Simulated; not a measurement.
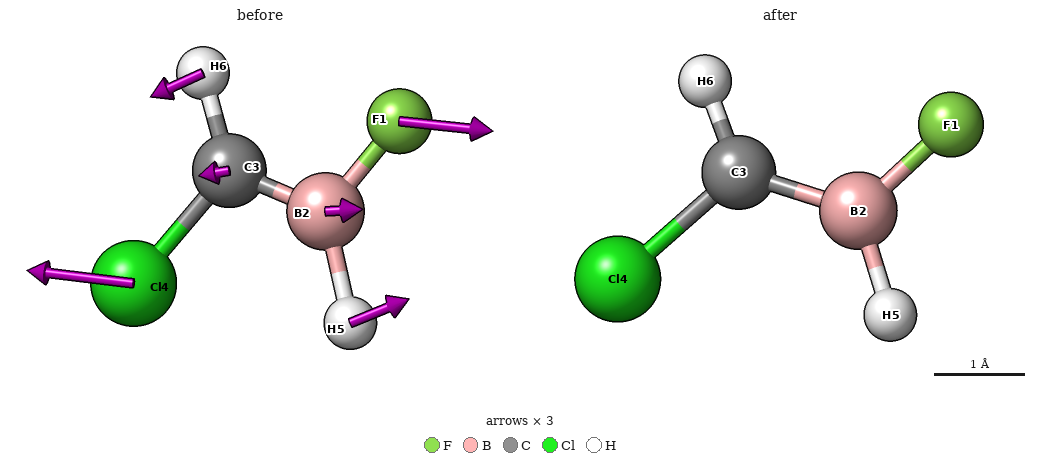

The structure of CH2BClF (charge −1) before (left) and after (right) a relaxation, at one scale. The purple arrows give the displacements, magnified 3 times.

The picture is a ball-and-stick view, seen at a tilt.



Theory: RKS PBE-D4/def2-SVPD.

Input file:
```yaml
crystal:
  periodic: [false, false, false]
  atoms:
    - {symbol: F, position_ang: [-0.717712, 1.304497, -0.753890]}
    - {symbol: B, position_ang: [0.058824, 0.271406, -0.561562]}
    - {symbol: C, position_ang: [-0.161708, -0.146615, 0.555983]}
    - {symbol: Cl, position_ang: [0.812408, -1.460780, 0.827255]}
    - {symbol: H, position_ang: [0.903036, -0.213163, -1.404579]}
    - {symbol: H, position_ang: [-0.894847, 0.244655, 1.336794]}
basis:
  gaussian: {orbitals: def2-SVPD}
total_charge: -1
hamiltonian: {xc: pbe, dispersion: d4}
relax: {f_tol: 0.03, max_steps: 250}
```

Run as
```bash
dft run in.yaml --threads 2 --pin off --events-out ev --progress --plain --max-ram 4352MiB
```

Q: Describe what moved and what it gained.

A: Over 5 geometry steps the energy falls by 3.367 eV. The largest force component goes from 16 to 0.008 eV/Å. Cl4 moves most after the best rigid fit: 0.42 Å. Largest moves by element: Cl 0.42 Å, F 0.37 Å, H 0.25 Å, B 0.15 Å, C 0.12 Å. Some distances before and after: B2–Cl4 2.345 → 2.871 Å, B2–C3 1.213 → 1.459 Å, C3–Cl4 1.658 → 1.817 Å, F1–B2 1.307 → 1.423 Å. Bond angles that change, for instance: Cl4–C3–H6 122.5° → 108.8°, B2–C3–Cl4 108.5° → 122.0°, F1–B2–C3 107.5° → 120.4°. The run took 21 s on 2 threads of Intel Xeon Platinum 8259CL @ 2.50GHz, with other jobs on the host.
